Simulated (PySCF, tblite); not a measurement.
# C3H7Ge2N: geometry, infrared bands and NMR shifts

Aim: predict the infrared bands and NMR shifts of C3H7Ge2N (`C#C[C@@H]1[NH][GeH2][GeH2]1`).

Programs: tblite 0.8.0 and PySCF 2.14.0, with density-fitted response routines of our own. Each step states its level of theory. These are calculated values for one molecule in the gas phase, unless marked as measured. Atoms are numbered from 0 throughout.

**1. Starting geometry**

13 atoms, charge 0, multiplicity 1; geometry from: force field or distance geometry start.

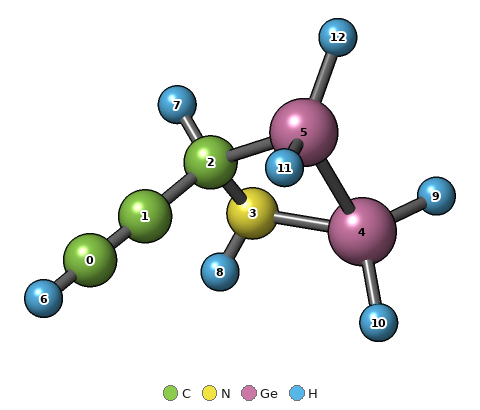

As it starts; carbon green, nitrogen yellow, germanium pink, hydrogen blue, atoms numbered.

**2. Geometry optimisation with GFN2-xTB**

The job: settings as JSON, then the geometry in Å.

```
{"job": {"kind": "relax", "xc": "GFN2-xTB", "basis": "xTB"}, "charge": 0, "multiplicity": 1}
C      2.713400     0.001200    -0.474500
C      1.644000     0.100000     0.095700
C      0.360800     0.215400     0.813500
N     -0.288900    -1.074900     0.858400
Ge    -1.691600    -0.879600    -0.307600
Ge    -0.855600     1.330600    -0.196100
H      3.630700    -0.064200    -1.002300
H      0.551300     0.560300     1.874500
H      0.351300    -1.842800     0.562800
H     -3.076300    -1.098100     0.321700
H     -1.489900    -1.492300    -1.721200
H     -0.162800     1.889600    -1.456900
H     -1.690800     2.355200     0.614200
```

Launch:

```sh
$ OMP_NUM_THREADS=1 python probes_run.py task.json out
```

The driver reads the jobs from task.json and runs them one after another.

The program printed:

```text
step      E/eV     max force
  0    -452.84701    2.799
  1    -453.00527    2.974
  2    -453.00338    3.931
  3    -453.12161    0.670
  4    -453.15263    0.561
  5    -453.21833    1.282
  6    -453.25993    0.940
  7    -453.29700    0.453
  8    -453.32999    0.633
  9    -453.36224    0.805
 10    -453.38259    0.551
 11    -453.39241    0.233
 12    -453.39805    0.200
 13    -453.40210    0.192
 14    -453.40444    0.155
 15    -453.40603    0.136
 16    -453.40759    0.111
 17    -453.40931    0.147
 18    -453.41107    0.137
 19    -453.41260    0.109
 20    -453.41385    0.104
 21    -453.41522    0.126
 22    -453.41685    0.127
 23    -453.41825    0.115
 24    -453.41914    0.074
 25    -453.41979    0.088
 26    -453.42047    0.086
 27    -453.42137    0.119
 28    -453.42221    0.114
 29    -453.42273    0.065
 30    -453.42301    0.064
 31    -453.42327    0.048
 32    -453.42359    0.073
 33    -453.42390    0.066
 34    -453.42411    0.038
 35    -453.42423    0.028
 36    -453.42431    0.027
 37    -453.42441    0.034
 38    -453.42451    0.031
 39    -453.42461    0.035
 40    -453.42471    0.027
 41    -453.42478    0.024
 42    -453.42483    0.023
 43    -453.42487    0.017
 44    -453.42491    0.017
 45    -453.42494    0.017
 46    -453.42497    0.017
 47    -453.42500    0.016
 48    -453.42502    0.019
 49    -453.42505    0.015
 50    -453.42508    0.020
 51    -453.42512    0.023
 52    -453.42517    0.020
 53    -453.42520    0.020
 54    -453.42524    0.016
 55    -453.42529    0.022
 56    -453.42537    0.034
 57    -453.42549    0.039
 58    -453.42562    0.035
 59    -453.42571    0.024
 60    -453.42577    0.020
 61    -453.42581    0.018
 62    -453.42585    0.025
 63    -453.42591    0.022
 64    -453.42597    0.022
 65    -453.42601    0.017
 66    -453.42604    0.015
 67    -453.42607    0.018
 68    -453.42612    0.024
 69    -453.42618    0.029
 70    -453.42622    0.021
 71    -453.42625    0.011
 72    -453.42626    0.011
 73    -453.42628    0.015
 74    -453.42630    0.019
 75    -453.42632    0.016
 76    -453.42633    0.011
 77    -453.42634    0.008
```

Along the way: (not every step is listed) (the energy doesn't fall at every step)

```
step  energy from step 0 (eV)  largest force (eV/Å)
   0                   0.0000                2.7989
   1                  -0.1583                2.9737
   2                  -0.1564                3.9313
   3                  -0.2746                0.6703
   4                  -0.3056                0.5611
   5                  -0.3713                1.2822
   6                  -0.4129                0.9398
   7                  -0.4500                0.4530
   8                  -0.4830                0.6335
  14                  -0.5574                0.1546
  20                  -0.5668                0.1042
  26                  -0.5735                0.0856
  32                  -0.5766                0.0728
  38                  -0.5775                0.0312
  44                  -0.5779                0.0170
  50                  -0.5781                0.0205
  56                  -0.5784                0.0337
  62                  -0.5788                0.0247
  68                  -0.5791                0.0235
  72                  -0.5793                0.0107
  73                  -0.5793                0.0152
  74                  -0.5793                0.0187
  75                  -0.5793                0.0157
  76                  -0.5793                0.0114
  77                  -0.5793                0.0077
```

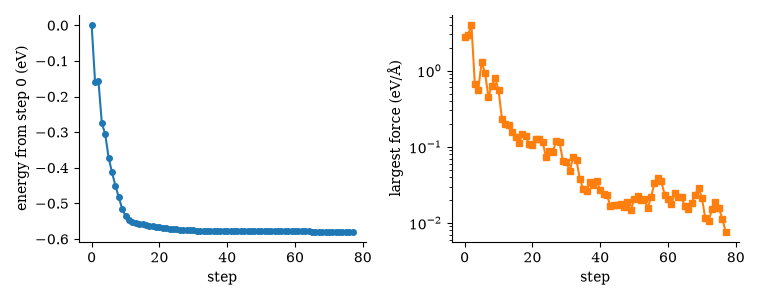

Energy and largest force along the relaxation.

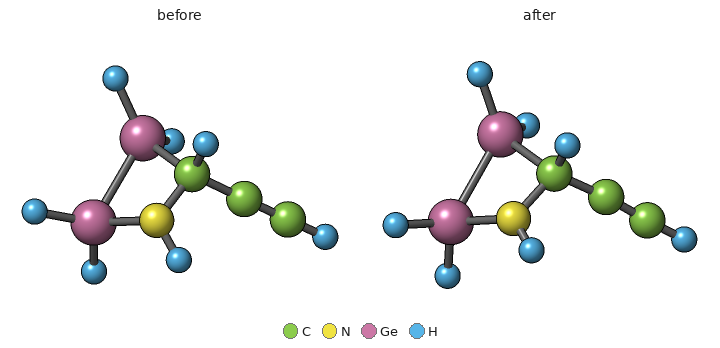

The geometry before (left) and after (right).

Distances of close pairs at the start and the end, largest changes first:

```
   bond  before (Å)  after (Å)  change (Å)
 C2–Ge5       1.935      2.032      +0.098
Ge4–Ge5       2.366      2.404      +0.038
  N3–H8       1.043      1.009      -0.034
  C1–C2       1.475      1.443      -0.032
  C2–H7       1.132      1.100      -0.032
Ge5–H12       1.550      1.522      -0.029
Ge5–H11       1.543      1.518      -0.025
  C2–N3       1.445      1.466      +0.021
```

The end geometry stands in the next job.

**3. Vibrational analysis with GFN2-xTB**

The job: settings as JSON, then the geometry in Å.

```
{"job": {"kind": "ir", "xc": "GFN2-xTB", "basis": "xTB"}, "charge": 0, "multiplicity": 1}
C      2.737657    -0.032305    -0.512724
C      1.714274     0.133354     0.090066
C      0.445657     0.228980     0.770251
N     -0.330651    -1.013842     0.727724
Ge    -1.718593    -0.845919    -0.440635
Ge    -0.888422     1.399317    -0.220108
H      3.650498    -0.152071    -1.016517
H      0.627228     0.536320     1.810285
H      0.178682    -1.839420     1.003575
H     -2.971672    -1.409615     0.221541
H     -1.584938    -1.635266    -1.749707
H     -0.290943     2.198862    -1.364473
H     -1.573164     2.432091     0.662996
```

The program printed:

```text
mode    cm-1     km/mol
  1      50.3      0.68
  2     106.4      0.21
  3     192.7      0.32
  4     246.9      0.51
  5     257.1      9.06
  6     302.1      5.95
  7     314.5      6.36
  8     370.5      6.09
  9     425.8    111.65
 10     439.3    360.01
 11     486.3     46.65
 12     500.8     21.36
 13     525.9     51.98
 14     573.8     96.03
 15     629.2     95.36
 16     658.2    188.13
 17     679.6     16.39
 18     687.4    143.22
 19     809.3    391.01
 20     836.5    181.36
 21     968.1     42.69
 22    1048.3     17.89
 23    1063.9     23.01
 24    1229.8     24.27
 25    1255.1      4.00
 26    1709.3    387.21
 27    1794.0    486.19
 28    1809.0    492.59
 29    1898.0    756.20
 30    2260.0     20.68
 31    2829.2     68.70
 32    3386.2      2.44
 33    3433.1     10.59
```

Which atoms move in the most intense modes:

```
cm⁻¹  km/mol                                  atoms
 439   360.0  H12 42 %, H10 18 %, H11 14 %, H9 10 %
 658   188.1   H6 24 %, H12 17 %, H9 15 %, H10 11 %
 809   391.0                     H12 43 %, H11 40 %
 836   181.4                      H9 46 %, H10 41 %
1709   387.2                      H10 84 %, H9 11 %
1794   486.2                     H12 47 %, H11 35 %
1809   492.6                      H9 78 %, H12 12 %
1898   756.2                     H11 60 %, H12 37 %
```

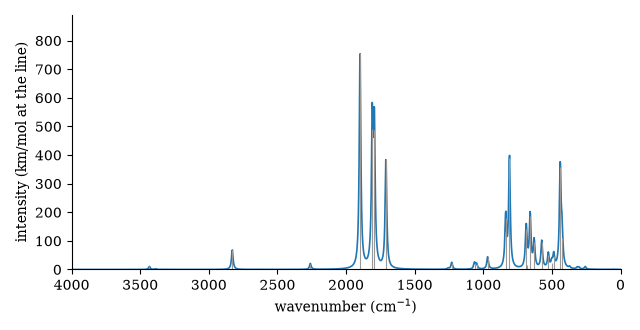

The infrared spectrum from these modes, unscaled. Lines are broadened to a width of 14 cm⁻¹ (Lorentzian).

**4. Nuclear shieldings: PBE0/pcSseg-1**

The job, as its differences from that of step 3:

```diff
@@ -1,2 +1,2 @@
-{"job": {"kind": "ir", "xc": "GFN2-xTB", "basis": "xTB"}, "charge": 0, "multiplicity": 1}
+{"job": {"kind": "nmr", "xc": "PBE0", "basis": "pcSseg-1"}, "charge": 0, "multiplicity": 1}
 C      2.737657    -0.032305    -0.512724
```

Method: GIAO PBE0/pcSseg-1 NMR shielding, non-relativistic, gas phase.

The program printed:

```text
coarse grid: 52800 points
cycle   1  E = -4325.8839790869  dE = -5.626e-01  |g| = 1.240e+00  |ddm| = 3.769e+00
cycle   2  E = -4325.8150966338  dE =  6.888e-02  |g| = 1.294e+00  |ddm| = 1.530e+00
cycle   3  E = -4325.9933673387  dE = -1.783e-01  |g| = 2.082e-01  |ddm| = 1.036e+00
cycle   4  E = -4326.0010315165  dE = -7.664e-03  |g| = 8.764e-02  |ddm| = 2.662e-01
cycle   5  E = -4326.0024891444  dE = -1.458e-03  |g| = 2.003e-02  |ddm| = 8.335e-02
cycle   6  E = -4326.0025747853  dE = -8.564e-05  |g| = 9.172e-03  |ddm| = 2.335e-02
cycle   7  E = -4326.0025941268  dE = -1.934e-05  |g| = 1.672e-03  |ddm| = 8.014e-03
cycle   8  E = -4326.0025948548  dE = -7.281e-07  |g| = 2.931e-04  |ddm| = 2.264e-03
final grid: 108296 points
cycle   9  E = -4326.0026121434  dE = -3.636e-08  |g| = 3.986e-04  |ddm| = 2.665e-03
cycle  10  E = -4326.0026121045  dE =  3.890e-08  |g| = 5.877e-04  |ddm| = 8.858e-04
cycle  11  E = -4326.0026121731  dE = -6.865e-08  |g| = 1.167e-04  |ddm| = 4.966e-04
cycle  12  E = -4326.0026121764  dE = -3.298e-09  |g| = 1.443e-05  |ddm| = 9.361e-05
cycle  13  E = -4326.0026121765  dE = -4.002e-11  |g| = 5.712e-06  |ddm| = 1.853e-05
converged SCF energy = -4326.0026121765

GIAO shielding tensors (ppm)
atom      isotropic    diamagn.    paramagn.     s11        s22        s33       span
  0 C      104.068     257.448    -153.379     45.673     52.415    214.117    168.444
  1 C       93.973     263.966    -169.992    -14.414     -5.286    301.620    316.034
  2 C      134.971     240.070    -105.098    103.653    130.761    170.501     66.848
  3 N      223.194     324.894    -101.701    155.239    215.199    299.143    143.904
  4 Ge    1376.555    2755.084   -1378.529   1228.328   1298.387   1602.950    374.622
  5 Ge    1452.668    2755.566   -1302.898   1307.374   1412.286   1638.345    330.971
  6 H       29.378      34.038      -4.660     24.934     25.157     38.042     13.108
  7 H       27.086      27.686      -0.599     22.754     25.481     33.024     10.270
  8 H       31.770      32.730      -0.960     22.190     29.290     43.830     21.641
  9 H       25.902      27.772      -1.871     19.236     21.047     37.422     18.185
 10 H       25.439      27.812      -2.373     19.032     20.826     36.459     17.427
 11 H       26.763      28.133      -1.371     20.549     22.271     37.467     16.917
 12 H       26.423      28.388      -1.965     20.540     21.350     37.379     16.839
```

Run time: 57 s. Hardware: 1 thread of Arm Neoverse N1, shared host; peak memory 0.78 GiB.

The references, computed at this level on geometries of the same kind, shield at (ppm): 1H TMS 31.72, 13C TMS 186.9, 15N NH3 267.7, 73Ge GeMe4 1331. Their shielding less the atom's gives the shift. The references are single molecules in the gas phase, so shifts against H2O, NH3, PH3, H3PO4 or CFCl3 are not on the usual liquid scales and can be off by tens of ppm.

```
atoms                                                    environment  σ (ppm)  δ (ppm)
   C1                                                  alkyne carbon     94.0     93.0
   C0                                         terminal alkyne carbon    104.1     82.9
   C2                          propargylic sp3 CH bonded to Ge and N    135.0     52.0
  H10  hydrogen on a germanium bonded to Ge, N, in a 4-membered ring    25.44     6.28
   H9  hydrogen on a germanium bonded to Ge, N, in a 4-membered ring    25.90     5.82
  H12  hydrogen on a germanium bonded to C, Ge, in a 4-membered ring    26.42     5.29
  H11  hydrogen on a germanium bonded to C, Ge, in a 4-membered ring    26.76     4.95
   H7            hydrogen on a propargylic sp3 CH bonded to Ge and N    27.09     4.63
   H6                           hydrogen on a terminal alkyne carbon    29.38     2.34
   H8   hydrogen on a nitrogen bonded to C, Ge, in a 4-membered ring    31.77    -0.05
   N3              nitrogen bonded to C, Ge, H, in a 4-membered ring    223.2     44.5
  Ge4           germanium bonded to Ge, N, 2 H, in a 4-membered ring     1377      -46
  Ge5           germanium bonded to C, Ge, 2 H, in a 4-membered ring     1453     -122
```

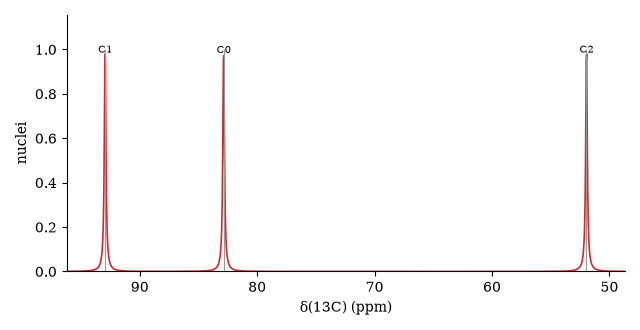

13C lines at the computed shifts, without couplings. Lines are broadened to a width of 0.16 ppm (Lorentzian).

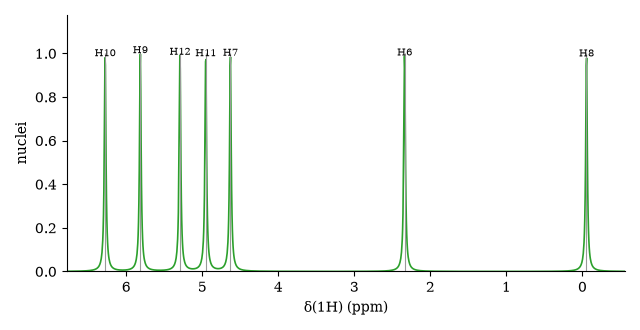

1H lines at the computed shifts, without couplings. Lines are broadened to a width of 0.03 ppm (Lorentzian).

The run also stored atomic charges by several schemes (e):

```
atoms  Mulliken    IAO  Hirshfeld  ESP fit
   C0     -0.38  -0.26      -0.13    -0.46
   C1      0.34  -0.04      -0.06     0.00
   C2     -0.27  -0.22      -0.05     0.15
   N3     -0.67  -0.64      -0.26    -0.69
  Ge4      0.44   0.51       0.28     0.34
  Ge5      0.18   0.37       0.26     0.03
```

Hirshfeld charges:

C0 -0.13; C1 -0.06; C2 -0.05; N3 -0.26; Ge4 0.28; Ge5 0.26; H6 0.09; H7 0.04; H8 0.11; H9 -0.07; H10 -0.08; H11 -0.06; H12 -0.06

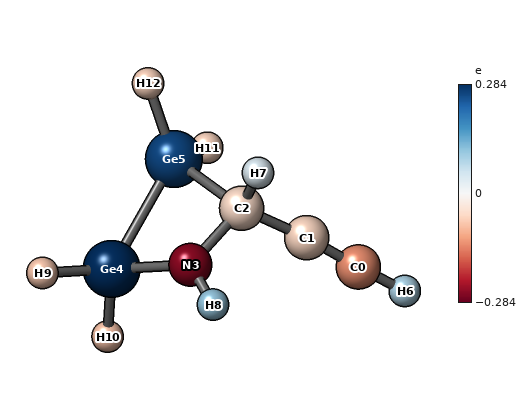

Hirshfeld charges, as colours on the atoms.

Mayer bond orders: C0–C1 2.53, C1–C2 0.88, C2–N3 0.98, N3–Ge4 0.88, Ge4–Ge5 0.89, Ge5–C2 0.86.

Ring of atoms C2, N3, Ge4, Ge5: NICS(0) -2.6, NICS(1) -0.8, NICS(1)zz 5.3 ppm (means of both faces).

**5. Outcome**

| quantity | value |
| --- | --- |
| strongest single infrared mode (GFN2-xTB) | 1898 cm⁻¹, 756 km/mol |
| zero-point energy (GFN2-xTB) | 48.3 kcal/mol |
| 13C shifts against TMS (PBE0/pcSseg-1) | 93.0, 82.9, 52.0 ppm |
| 1H shifts against TMS (PBE0/pcSseg-1) | 6.28, 5.82, 5.29, 4.95, 4.63, 2.34, -0.05 ppm |
| 15N shifts against NH3 (PBE0/pcSseg-1) | 44.5 ppm |
| 73Ge shifts against GeMe4 (PBE0/pcSseg-1) | -46, -122 ppm |

What this shows: Relaxing lowered the energy by 0.579 eV in 77 steps; the close pair that moved most is C2–Ge5, from 1.935 to 2.032 Å. All 33 modes are real, so the xTB geometry is a minimum. The strongest single mode, at 1898 cm⁻¹, moves mainly H11 and H12. Unscaled tight-binding wavenumbers are off by several per cent, some by more. Its intensities can rank the bands wrongly. At PBE0/pcSseg-1: Shielding is most anisotropic at Ge4 (span 375 ppm, paramagnetic term -1379 ppm). Spin-orbit coupling is left out, which matters for shieldings and couplings at and beside the heavy atoms.
